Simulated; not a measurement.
# Ge2H5F: molecular dynamics (part 3 of 3)

Ge2H5F; RKS B3LYP/def2-SVP. It belongs to a series of runs on one base structure; here: dynamics from the highest image of the converged band.

Geometry of the input (Å):
```
Ge -0.3449  0.1656  0.2349
Ge 1.1767  -0.0472  2.2273
H  0.2332  -0.5417  3.3533
H  2.3638  -1.0263  2.1495
H  1.6067  1.4077  2.4763
H  1.4035  0.1377  0.2954
H  0.0331  1.1790  -0.8898
F  -0.5359  -1.3809  -0.6045
```

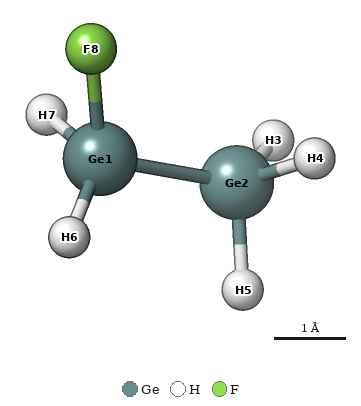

The geometry at step 117 of the log (ball-and-stick view, seen at a tilt; atoms are numbered from 1 in the order of the input).

### Trajectory as extended XYZ, continued
```
8
Properties=species:S:1:pos:R:3:forces:R:3 step=25 time_fs=12.5 energy=-115819.80337 temperature=22.1
Ge   -0.3386    0.1673    0.2389    0.0062  -0.6852  -0.4060
Ge    1.1781   -0.0436    2.2299   -0.1705  -0.3990  -0.1252
H     0.2066   -0.5117    3.3084   -0.1997  -0.1907   0.3600
H     2.3660   -1.0208    2.2073    0.0107  -0.0323  -0.1120
H     1.5950    1.3758    2.5182    0.1602   0.5450  -0.0488
H     1.4060    0.0693    0.2836   -0.0037   0.1778  -0.1771
H    -0.1414    1.2474   -0.8815    0.1176  -0.2071   0.1036
F    -0.5546   -1.4017   -0.6325    0.0792   0.7915   0.4055
8
Properties=species:S:1:pos:R:3:forces:R:3 step=33 time_fs=16.5 energy=-115819.83772 temperature=66.3
Ge   -0.3365    0.1651    0.2389    0.1772  -0.8267  -0.2473
Ge    1.1778   -0.0431    2.2312   -0.4228   0.1331   0.2970
H     0.1962   -0.5300    3.3343    0.1364   0.0218   0.0620
H     2.3637   -1.0247    2.2068   -0.0141   0.0118  -0.1791
H     1.6071    1.4216    2.5014   -0.0559  -0.1917  -0.1354
H     1.3853    0.1007    0.2334    0.0969   0.1299  -0.1742
H    -0.1593    1.2302   -0.8739    0.0521   0.0167  -0.0284
F    -0.5593   -1.3968   -0.6357    0.0302   0.7052   0.4054
8
Properties=species:S:1:pos:R:3:forces:R:3 step=42 time_fs=21.0 energy=-115819.87148 temperature=109.9
Ge   -0.3336    0.1604    0.2384    0.6582  -0.7438  -0.1144
Ge    1.1764   -0.0422    2.2333   -0.6869   0.2449   0.4540
H     0.2094   -0.5461    3.3740    0.3537   0.1900  -0.1641
H     2.3584   -1.0269    2.1738   -0.0362   0.0394  -0.2041
H     1.6123    1.4432    2.4600   -0.1166  -0.4283  -0.0802
H     1.3768    0.1589    0.1461    0.0116   0.0506  -0.1216
H    -0.1721    1.2153   -0.8704   -0.1156   0.2130  -0.0841
F    -0.5645   -1.3846   -0.6354   -0.0683   0.4342   0.3146
8
Properties=species:S:1:pos:R:3:forces:R:3 step=50 time_fs=25.0 energy=-115819.93577 temperature=192.7
Ge   -0.3296    0.1547    0.2376    1.2352  -0.2332  -0.2598
Ge    1.1736   -0.0411    2.2361   -0.6832  -0.2679  -0.0308
H     0.2715   -0.5339    3.3903    0.0470   0.0567   0.1603
H     2.3483   -1.0232    2.1117   -0.0276   0.0134  -0.1933
H     1.6016    1.4052    2.4109    0.1134   0.2960   0.0734
H     1.3707    0.2194    0.0483   -0.1674  -0.0235  -0.0698
H    -0.2020    1.2317   -0.8770   -0.3315   0.0820   0.1674
F    -0.5696   -1.3701   -0.6325   -0.1859   0.0765   0.1525
8
Properties=species:S:1:pos:R:3:forces:R:3 step=58 time_fs=29.0 energy=-115820.02175 temperature=303.8
Ge   -0.3229    0.1484    0.2362    1.7929   0.2794  -0.2916
Ge    1.1694   -0.0404    2.2389   -0.6152  -0.2141  -0.2999
H     0.3423   -0.5127    3.4304   -0.1316  -0.0515   0.3925
H     2.3335   -1.0172    2.0205   -0.0539   0.0058  -0.1415
H     1.6057    1.4035    2.3711    0.1584   0.3715   0.0954
H     1.3402    0.2765   -0.0605   -0.2472  -0.0771  -0.0434
H    -0.2827    1.2617   -0.8593   -0.5573   0.0120   0.3285
F    -0.5763   -1.3549   -0.6284   -0.3461  -0.3260  -0.0399
8
Properties=species:S:1:pos:R:3:forces:R:3 step=67 time_fs=33.5 energy=-115820.25647 temperature=606.4
Ge   -0.3108    0.1421    0.2340    2.2601   0.6142  -0.2119
Ge    1.1630   -0.0399    2.2415   -0.7973   0.3846   0.2593
H     0.4084   -0.4932    3.5325    0.2218   0.0991  -0.1345
H     2.3060   -1.0088    1.8936   -0.1141   0.0269  -0.0257
H     1.6334    1.4502    2.3421   -0.0753  -0.4387   0.0252
H     1.2644    0.3275   -0.1915   -0.1032  -0.0617  -0.0712
H    -0.4775    1.3007   -0.7819   -0.8111   0.0795   0.3468
F    -0.5874   -1.3412   -0.6242   -0.5809  -0.7039  -0.1880
8
Properties=species:S:1:pos:R:3:forces:R:3 step=75 time_fs=37.5 energy=-115820.63292 temperature=1091.6
Ge   -0.2951    0.1379    0.2315    2.1425   1.0614  -0.5179
Ge    1.1556   -0.0388    2.2443   -0.9236   0.2245   0.4800
H     0.4970   -0.4631    3.6091    0.2834   0.0788  -0.3614
H     2.2643   -0.9976    1.7758   -0.0946   0.0019   0.0826
H     1.6507    1.4370    2.3214   -0.0274  -0.3025   0.0057
H     1.1798    0.3644   -0.3204    0.0704   0.0950  -0.1727
H    -0.7773    1.3419   -0.6526   -0.6958  -0.3086   0.6502
F    -0.6021   -1.3347   -0.6219   -0.7549  -0.8505  -0.1665
8
Properties=species:S:1:pos:R:3:forces:R:3 step=83 time_fs=41.5 energy=-115821.04202 temperature=1618.5
Ge   -0.2750    0.1359    0.2278    1.1222   1.5297  -0.8953
Ge    1.1462   -0.0373    2.2479   -0.7631  -0.2762  -0.0687
H     0.6238   -0.4239    3.6391   -0.0290  -0.1531   0.0424
H     2.2093   -0.9867    1.6705    0.0175  -0.0558   0.1810
H     1.6669    1.3860    2.3018    0.2268   0.4101   0.0000
H     1.1018    0.4165   -0.4743   -0.0630   0.2960  -0.1586
H    -1.1727    1.3313   -0.4243    0.2038  -0.9934   0.8831
F    -0.6227   -1.3351   -0.6208   -0.7153  -0.7573   0.0159
8
Properties=species:S:1:pos:R:3:forces:R:3 step=92 time_fs=46.0 energy=-115821.28700 temperature=1934.2
Ge   -0.2497    0.1374    0.2216   -0.4476   1.2409  -0.7446
Ge    1.1339   -0.0362    2.2518   -0.1087   0.0741  -0.5497
H     0.7611   -0.4068    3.6792   -0.2454  -0.2391   0.1553
H     2.1521   -0.9840    1.5864    0.1704  -0.0699   0.3109
H     1.7207    1.3870    2.2795    0.0948   0.0769  -0.0063
H     0.9964    0.5272   -0.6702   -0.4389   0.3260   0.1665
H    -1.5702    1.1461   -0.0186    1.3155  -1.0036   0.3803
F    -0.6526   -1.3426   -0.6194   -0.3400  -0.4052   0.2876
8
Properties=species:S:1:pos:R:3:forces:R:3 step=100 time_fs=50.0 energy=-115821.28932 temperature=1937.3
Ge   -0.2281    0.1415    0.2144   -1.5459   0.2581  -0.1429
Ge    1.1227   -0.0350    2.2542    0.6248   0.3457  -0.3803
H     0.8460   -0.4270    3.7313   -0.2784  -0.0564  -0.4099
H     2.1274   -0.9925    1.5613    0.2510  -0.0355   0.4254
H     1.7839    1.4022    2.2596   -0.1753  -0.4697   0.0549
H     0.8374    0.6773   -0.8205   -0.4964   0.2372   0.3935
H    -1.7265    0.8264    0.4044    1.4568  -0.2612  -0.3630
F    -0.6822   -1.3528   -0.6157    0.1634  -0.0182   0.4223
8
Properties=species:S:1:pos:R:3:forces:R:3 step=108 time_fs=54.0 energy=-115821.09770 temperature=1690.3
Ge   -0.2096    0.1461    0.2069   -1.9352  -0.8611   0.4935
Ge    1.1128   -0.0333    2.2556    1.2783  -0.0833  -0.6717
H     0.8862   -0.4575    3.7293   -0.4639   0.0141  -0.3786
H     2.1400   -1.0065    1.6003    0.2396  -0.0018   0.4520
H     1.8251    1.3572    2.2484   -0.0839  -0.1510   0.1502
H     0.6053    0.8640   -0.9137   -0.3408   0.1502   0.3924
H    -1.6723    0.4685    0.7760    0.6506   0.6239  -0.7914
F    -0.7104   -1.3632   -0.6088    0.6553   0.3090   0.3536
8
Properties=species:S:1:pos:R:3:forces:R:3 step=117 time_fs=58.5 energy=-115820.72206 temperature=1206.7
Ge   -0.1937    0.1491    0.1997   -1.8419  -1.3634   0.6976
Ge    1.1049   -0.0316    2.2554    1.9916  -0.6377  -1.3567
H     0.8428   -0.4923    3.6713   -0.7688  -0.0542   0.2399
H     2.1956   -1.0224    1.7245    0.0973   0.0354   0.3435
H     1.8609    1.2896    2.2642    0.1475   0.5012   0.2573
H     0.2812    1.0977   -0.9454   -0.2327  -0.1433   0.4701
H    -1.5023    0.1772    1.0556   -0.3963   1.0852  -0.7726
F    -0.7357   -1.3718   -0.5977    1.0034   0.5767   0.1209
8
Properties=species:S:1:pos:R:3:forces:R:3 step=125 time_fs=62.5 energy=-115820.62161 temperature=1077.0
Ge   -0.1837    0.1489    0.1948   -1.9523  -1.0587   0.6625
Ge    1.1024   -0.0314    2.2524    2.5909  -0.4816  -0.8613
H     0.6849   -0.5272    3.6414   -0.7194   0.1815  -0.1353
H     2.2607   -1.0307    1.8909   -0.1146   0.0792   0.1821
H     1.9068    1.2935    2.3186   -0.2424   0.1218   0.2818
H    -0.0435    1.2819   -0.8974   -0.0064  -0.5666   0.5531
H    -1.4006    0.0870    1.1789   -0.6287   1.0091  -0.6440
F    -0.7499   -1.3747   -0.5868    1.0729   0.7154  -0.0388
8
Properties=species:S:1:pos:R:3:forces:R:3 step=133 time_fs=66.5 energy=-115820.73195 temperature=1218.9
Ge   -0.1779    0.1465    0.1913   -2.2832  -0.5875   0.8101
Ge    1.1052   -0.0322    2.2477    2.2397  -0.3572   0.2278
H     0.4238   -0.5336    3.5870   -0.1776   0.4668  -0.8195
H     2.3091   -1.0278    2.0846   -0.2672   0.0575  -0.0163
H     1.9162    1.3168    2.4138   -0.6115  -0.2568   0.1417
H    -0.3659    1.3838   -0.7705    0.4463  -0.6546   0.2136
H    -1.3884    0.1477    1.2045   -0.3320   0.6439  -0.4405
F    -0.7554   -1.3719   -0.5761    0.9855   0.6879  -0.1168
8
Properties=species:S:1:pos:R:3:forces:R:3 step=142 time_fs=71.0 energy=-115820.77226 temperature=1270.5
Ge   -0.1772    0.1423    0.1896   -2.3867  -0.1305   1.1035
Ge    1.1137   -0.0341    2.2428    0.8550  -0.4525   0.6242
H     0.1016   -0.4621    3.3880    0.4019   0.3087  -0.6436
H     2.3174   -1.0168    2.2986   -0.2251  -0.0969  -0.2051
H     1.8244    1.3087    2.5455   -0.3725   0.1341  -0.0237
H    -0.6453    1.3894   -0.5997    0.8560  -0.1667  -0.6013
H    -1.4308    0.3267    1.1567    0.1109  -0.0027  -0.0761
F    -0.7522   -1.3622   -0.5651    0.7605   0.4064  -0.1778
8
Properties=species:S:1:pos:R:3:forces:R:3 step=150 time_fs=75.0 energy=-115820.54725 temperature=981.0
Ge   -0.1819    0.1382    0.1904   -2.1285   0.5633   1.0541
Ge    1.1234   -0.0368    2.2398   -0.0672  -0.2622   0.3742
H    -0.1280   -0.3504    3.1113    0.5219  -0.1274   0.0874
H     2.2884   -1.0209    2.4579   -0.1223  -0.1770  -0.2544
H     1.6815    1.3192    2.6606   -0.0289   0.4013  -0.1169
H    -0.7584    1.3621   -0.5379    1.0702   0.1569  -1.1222
H    -1.4562    0.4902    1.0994    0.2704  -0.5129   0.2300
F    -0.7428   -1.3502   -0.5570    0.4844  -0.0421  -0.2522
8
Properties=species:S:1:pos:R:3:forces:R:3 step=158 time_fs=79.0 energy=-115820.42354 temperature=821.7
Ge   -0.1911    0.1355    0.1934   -1.8559   1.5860   0.6293
Ge    1.1331   -0.0399    2.2377   -0.4037   0.4834   0.3830
H    -0.2778   -0.2568    2.8451    0.5897  -0.4744   0.6416
H     2.2398   -1.0498    2.5794   -0.0776  -0.0858  -0.2207
H     1.5303    1.3779    2.7552    0.0757  -0.2062  -0.3559
H    -0.7076    1.3504   -0.6391    1.2399  -0.1452  -0.9474
H    -1.4430    0.5805    1.0732    0.1859  -0.6110   0.2328
F    -0.7293   -1.3385   -0.5509    0.2460  -0.5468  -0.3627
8
Properties=species:S:1:pos:R:3:forces:R:3 step=167 time_fs=83.5 energy=-115820.60946 temperature=1060.9
Ge   -0.2059    0.1364    0.1982   -0.8124   2.2935  -0.4475
Ge    1.1429   -0.0422    2.2362   -0.7008   0.6105   0.2175
H    -0.3396   -0.2369    2.6623    0.5302  -0.6376   0.9762
H     2.1715   -1.0961    2.6762   -0.0064   0.0706  -0.1690
H     1.3773    1.4092    2.7991    0.2962  -0.4485  -0.3619
H    -0.4314    1.3013   -0.9064    0.9021  -0.7963   0.2168
H    -1.4015    0.5808    1.0809   -0.2526  -0.1277  -0.0332
F    -0.7119   -1.3308   -0.5475    0.0437  -0.9645  -0.3990
8
Properties=species:S:1:pos:R:3:forces:R:3 step=175 time_fs=87.5 energy=-115820.79456 temperature=1299.4
Ge   -0.2210    0.1422    0.2016    0.5944   1.9051  -1.2463
Ge    1.1501   -0.0431    2.2353   -0.9196  -0.1647  -0.2384
H    -0.3115   -0.3195    2.6530    0.2041  -0.5442   0.9614
H     2.1108   -1.1279    2.7339    0.1811   0.1321  -0.1664
H     1.2877    1.3760    2.7839    0.4716   0.2063   0.0184
H    -0.0432    1.1398   -1.1177    0.0569  -0.7925   1.2010
H    -1.4007    0.5567    1.0846   -0.4869   0.3140  -0.2651
F    -0.6959   -1.3319   -0.5479   -0.1017  -1.0561  -0.2646
8
Properties=species:S:1:pos:R:3:forces:R:3 step=183 time_fs=91.5 energy=-115820.91010 temperature=1448.3
Ge   -0.2349    0.1519    0.2025    1.3511   0.7393  -1.0041
Ge    1.1552   -0.0442    2.2340   -1.4831  -0.6795  -0.1499
H    -0.2463   -0.4805    2.7856    0.2764  -0.0826   0.5338
H     2.0792   -1.1399    2.7651    0.4533   0.1547  -0.2477
H     1.2675    1.3682    2.7691    0.4361   0.3982   0.2160
H     0.3549    0.8663   -1.1575   -0.6945  -0.0696   1.2469
H    -1.4657    0.5758    1.0459   -0.1110   0.4056  -0.5949
F    -0.6808   -1.3415   -0.5503   -0.2283  -0.8661  -0.0001
8
Properties=species:S:1:pos:R:3:forces:R:3 step=192 time_fs=96.0 energy=-115820.85933 temperature=1383.2
Ge   -0.2473    0.1645    0.2012    1.3120  -0.7581  -0.1074
Ge    1.1573   -0.0471    2.2325   -1.9046  -0.5066   0.9096
H    -0.1170   -0.6696    3.0254    0.5516   0.5801  -0.1107
H     2.1251   -1.1233    2.7515    0.5536   0.2647  -0.4885
H     1.3210    1.4113    2.7836    0.2262  -0.4055  -0.0394
H     0.6854    0.5557   -0.9947   -0.6889   0.9162   0.1978
H    -1.5560    0.6691    0.8957    0.3087   0.3410  -0.6919
F    -0.6660   -1.3603   -0.5528   -0.3587  -0.4318   0.3306
8
Properties=species:S:1:pos:R:3:forces:R:3 step=200 time_fs=100.0 energy=-115820.86243 temperature=1387.6
Ge   -0.2554    0.1742    0.1996    1.2026  -1.5224   0.1347
Ge    1.1549   -0.0509    2.2330   -1.5027  -0.6761   1.6076
H     0.0803   -0.7531    3.2287    0.3399   0.7153  -0.3541
H     2.2519   -1.0663    2.6608    0.3211   0.3577  -0.7614
H     1.4073    1.3989    2.7936    0.0821  -0.4208  -0.1598
H     0.8700    0.4149   -0.8075   -0.3743   1.1822  -0.5404
H    -1.5932    0.8080    0.6537    0.3064   0.2728  -0.4686
F    -0.6558   -1.3809   -0.5524   -0.3751   0.0913   0.5419
```

### Summary

| quantity | value |
| --- | --- |
| outcome | finished |
| mean temperature over the second half | 1262 K |
| trajectory | 200 steps, 100 fs |
| ensemble | nve |
| temperature in the input | 100.0 K |
| time step | 0.5 fs |
| potential energy (last step) | −115820.8627 eV |
| mean-field energy (last step) | −115820.8627 eV |
| largest force (length of the vector) (last step) | 2.302 eV/Å |
| hardware | 2 threads of Arm Neoverse V2, 24 GiB of memory available, shared host |
| wall time | 7.2 min (CPU time 14 min) |
| peak memory | 0.24 GiB |

### Notes

So short a trajectory is not equilibrated.
